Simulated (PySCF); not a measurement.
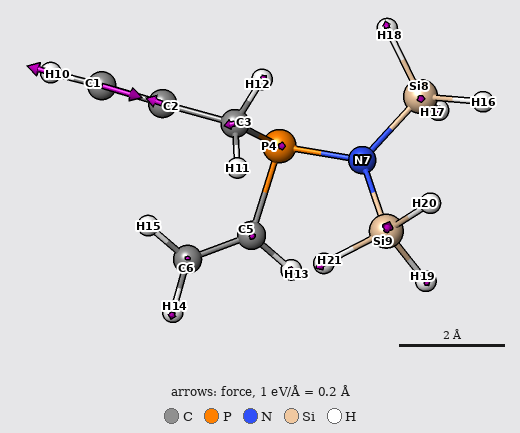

Starting geometry of C5H12NPSi2 with the computed forces as purple arrows. Style: ball-and-stick. Shown at a tilt.

The start comes from GFN2-xTB. Its atoms were then displaced at random by about 0.01 Å.

All numbers below come from PySCF, PBE0-D3(BJ)/def2-SVP geometry optimisation, gas phase. 

Is this structure relaxed? If not, where do the atoms go?

It isn't relaxed: the largest force vector, on C1, is 4.18 eV/Å. The final displacements have little in common with the starting forces (cosine between the two patterns 0.03). H19 moves most after the best rigid fit: 0.73 Å. Largest moves by element: H 0.73 Å, C 0.21 Å, Si 0.10 Å, P 0.09 Å, N 0.07 Å. Near-neighbour distances that change, for instance: Si9–H21 1.437 → 1.493 Å, C1–H10 1.021 → 1.074 Å, Si8–H18 1.454 → 1.495 Å, Si8–H17 1.464 → 1.494 Å. Bond angles that change, for instance: C3–P4–N7 96.5° → 101.1°, N7–Si9–H19 108.4° → 112.4°, P4–C3–H12 108.3° → 105.0°. Among other motions, groups turn about N7–Si9 by about 25°. Over 14 geometry steps the energy falls by 30.1 kJ/mol. The run took 5.8 min on 1 thread of Arm Neoverse V2, with other jobs on the host.
